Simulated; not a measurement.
## Electronic structure of C$_{2}$HFZn (SMILES C#[C][Zn][F]) in real space

```
atom   x (Å)   y (Å)    z (Å)
   C  0.0000  0.0000  -0.3941
   C  0.0000  0.0000  -1.6089
   F  0.0000  0.0000   3.2181
  Zn  0.0000  0.0000   1.4665
   H  0.0000  0.0000  -2.6816
```

Geometry: PBE0-D3(BJ)/pcseg-1.

Level of theory: isolated molecule in a Gaussian basis; Kohn-Sham density functional theory, functional PBE0.

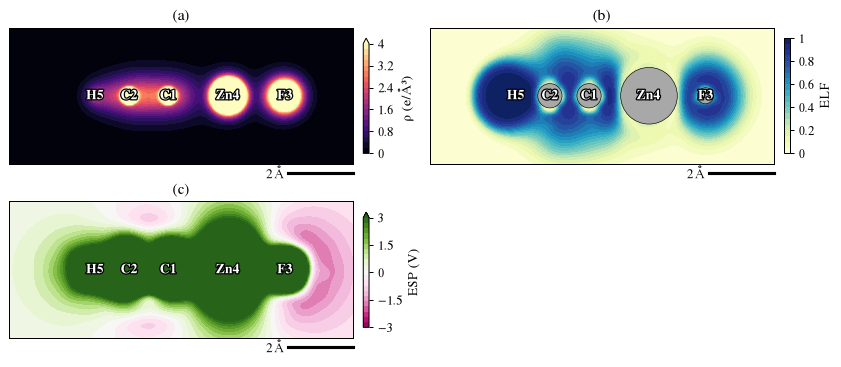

Figure 1. (a) total electron density; (b) ELF; (c) electrostatic potential on a plane that holds the molecular axis. Grey discs cover the atomic cores in the ELF map.

What do the fields say about this system?

Answer.
- The plane passes through C, F, Zn and H nuclei.
- C–C (1.21 Å): the density is about 2.8 e/Å³ at the midpoint; the ELF peaks at about 0.85 between the atoms (a short, multiple covalent bond).
- Zn–F (1.75 Å): ρ at the midpoint is about 0.86 e/Å³; the ELF peaks at about 0.80 in the valence shell of F, 0.5 Å from its nucleus, and is about 0.20 at the midpoint.
- C–Zn (1.86 Å): ρ is about 0.87 e/Å³ halfway; the ELF peaks at about 0.90 in the valence shell of C, 0.7 Å from its nucleus, and is about 0.35 at the midpoint.
- C–H (1.07 Å): ρ at the midpoint is about 2.1 e/Å³; the ELF climbs to about 1 towards the hydrogen, as it does in any bond to H; a covalent bond by its length.
- The ELF also peaks beside F3, away from the bonds: lone-pair regions.
- In this plane, outside the dense part of the molecule, the potential is most negative (−1.8 V) near F3.

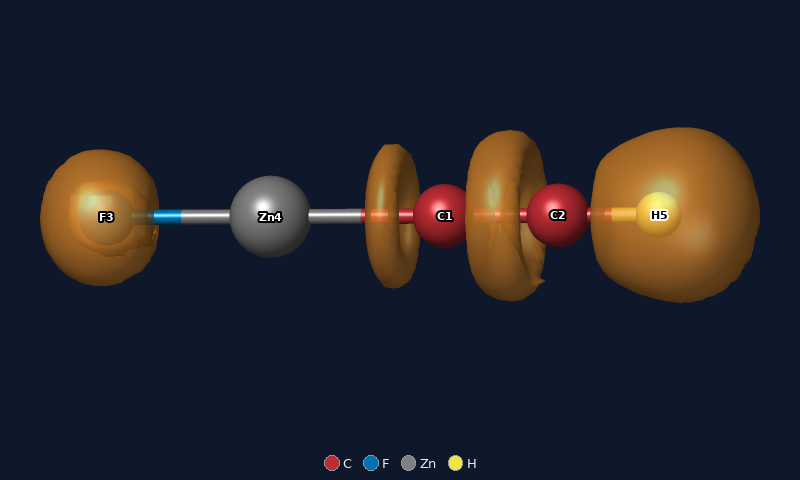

Figure 2. Isosurface of the ELF at 0.8 (orange), seen from one side. Only the valence region is drawn (cores and ρ < 0.01 e/Å³ removed).

Describe the localisation domains.

Answer. At this value the surface marks out one region between bonded C–C atoms (shared pairs), one region around a hydrogen nucleus, one lobe of the valence shell of C pointing towards Zn (polar bonds) and one region wrapped around F (its valence shell).

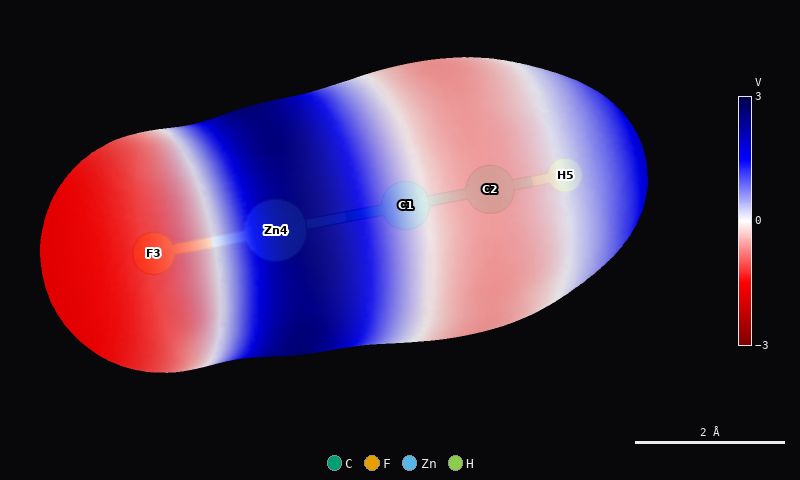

Figure 3. The electrostatic potential painted on the density surface at 0.002 e/bohr³, seen at a tilt; red is negative and blue positive.

Where is the surface potential most negative and most positive?

Answer. The most negative region (about −1.6 V) lies over F3, the most positive (about +2.6 V) over Zn4.

What dipole moment does the calculation give?

Answer. Its dipole moment is 2.36 D.

Run time: the run behind this (5 atoms in its input) took 8.4 s of wall time on one thread of Arm Neoverse V2. The command was `dft run input.yaml --threads 1 --pin off --max-ram 2610MiB --events-out events.jsonl --progress --plain --runs-dir runs`. The host was shared, and the program was a development build.
